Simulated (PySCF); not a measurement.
**C₄H₉FOSi₂ (SMILES C[C@H]1OC([SiH3])=C1[SiH2]F): density, localisation and related maps**

The calculation's input:

```
{"job": {"kind": "nmr", "xc": "PBE0", "basis": "pcSseg-1"}, "charge": 0, "multiplicity": 1}
C     -1.840396    -1.364469    -0.848287
C     -1.261806    -0.579708     0.308449
O     -0.267545    -1.316325     1.061403
C      0.651003    -0.331373     0.736647
Si     2.434500    -0.354372     1.318853
C     -0.189246     0.441124     0.005022
Si    -0.137786     2.016902    -0.957867
F      1.338425     2.639860    -0.778741
H     -2.386925    -2.227901    -0.476122
H     -2.513948    -0.727714    -1.416015
H     -1.040371    -1.708726    -1.499590
H     -2.047091    -0.227532     0.984043
H      3.077178     0.835327     0.770990
H      3.059990    -1.582650     0.821286
H      2.439730    -0.351955     2.784058
H     -1.040083     3.033371    -0.428086
H     -0.282627     1.818171    -2.395951
```

Launched as:

```sh
OMP_NUM_THREADS=1 python probes_run.py task.json out
```

Geometry: GFN2-xTB.

These are results of PBE0/pcSseg-1, SCF density, gas phase, non-relativistic in PySCF, not measurements.

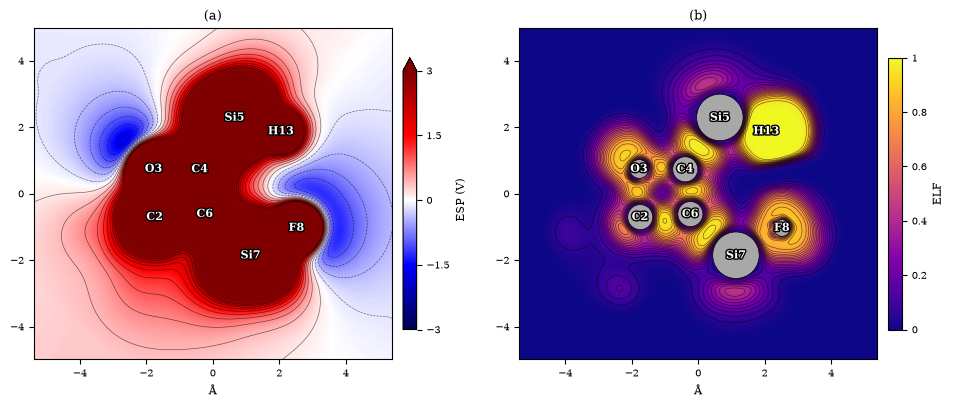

Figure 1. (a) molecular electrostatic potential; (b) electron localisation function on the plane of atoms C2, C6 and Si7. Grey discs cover the atomic cores in the ELF map.

Question: Interpret the plot.

Answer:
- The section cuts through C, O, Si, F and H sites.
- C–C (1.36 Å): the ELF peaks at about 0.90 between the atoms: a covalent bond.
- C–O (1.39 Å): the ELF peaks at about 0.90 between the atoms, as expected for a polar covalent bond.
- Si–F (1.61 Å): the ELF peaks at about 0.85 in the valence shell of F, 0.6 Å from its nucleus, and is about 0.50 at the midpoint.
- C–Si (1.85 Å): the ELF peaks at about 0.95 between the atoms; a covalent bond.
- C–O (1.45 Å): the ELF peaks at about 0.90 between the atoms; a shared but strongly polarised pair.
- The ELF also peaks beside F8 and O3, away from the bonds: lone-pair regions.
- In this plane, outside the dense part of the molecule, the potential is most negative (−1.6 V) near O3.

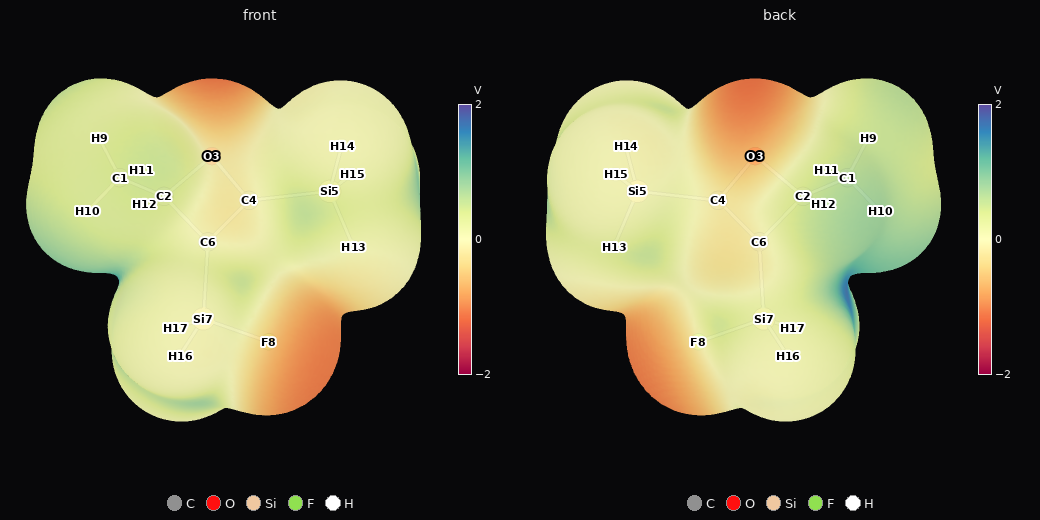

Figure 2. The electrostatic potential painted on the density surface at 0.001 e/bohr³, seen from the front and from behind; red is negative and blue positive.

Question: Where is the surface potential most negative and most positive?

Answer: The most negative region (about −1.1 V, or −25 kcal/mol for a unit charge) lies over O3 and F8, the most positive (about +1.6 V, or +37 kcal/mol for a unit charge) over Si7.

Question: How polar is the molecule by this calculation?

Answer: Its dipole moment is 1.86 D.

The PBE0/pcSseg-1 NMR shielding run behind this (17 atoms in its input) took 40 s (wall time) on one thread of Arm Neoverse V1, with a peak memory of 0.96 GiB. The host was shared with other jobs.
